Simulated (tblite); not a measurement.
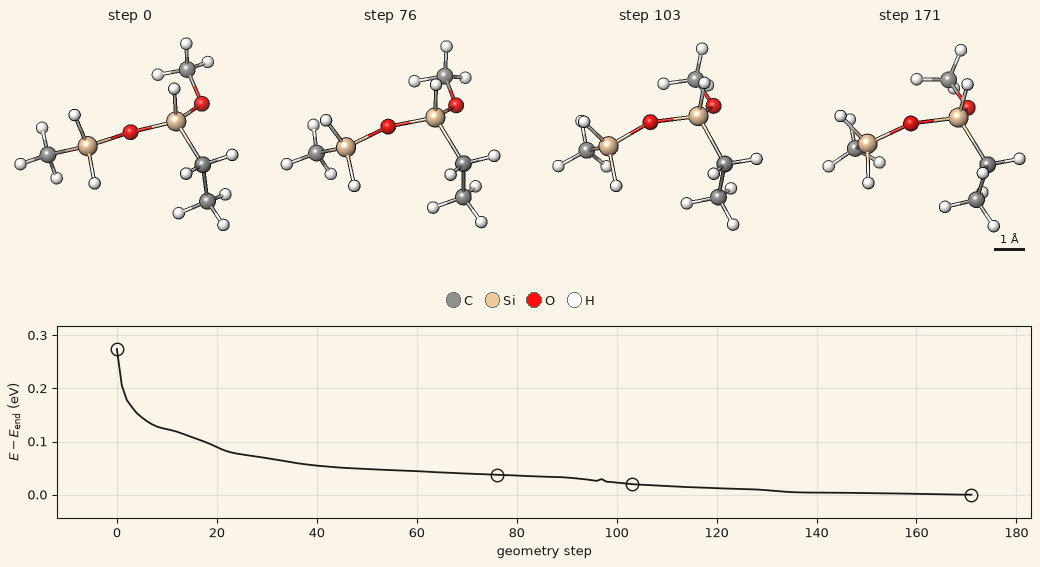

Frames of a relaxation of C4H14O2Si2, marked on the history of the run. The picture is a ball-and-stick view, seen at a tilt.

Method: GFN2-xTB geometry optimisation, gas phase in tblite 0.8.0. 

Q: What happens along the run?

A: Over 171 geometry steps the energy falls by 0.274 eV. The atom that moves furthest after the best rigid fit is an H atom (1.54 Å). Largest moves by element: H 1.54 Å, O 1.17 Å, C 1.00 Å, Si 0.44 Å. Some distances before and after: O–Si 1.669 → 1.623 Å, C–Si 1.856 → 1.899 Å, H–Si 1.486 → 1.462 Å, C–O 1.418 → 1.398 Å. Bond angles that change, for instance: Si–O–Si 139.3° → 155.9°, Si–O–C 118.5° → 127.5°, C–Si–H 107.6° → 114.7°. Among other motions, groups turn about O–Si by about 130°, O–Si by about 125°, C–O by about 20°. From step 0 to 76: O and H atoms move most (0.56 Å), energy −0.236 eV. From step 76 to 103: an H atom moves most (0.64 Å), energy −0.018 eV. From step 103 to 171: an H atom moves most (0.49 Å), energy −0.020 eV.

Timing: the GFN2-xTB geometry optimisation behind this (22 atoms in its input) took 1.7 s of wall time on one thread of Arm Neoverse V1, with a peak memory of 0.18 GiB. The host was shared, so the time is rough.
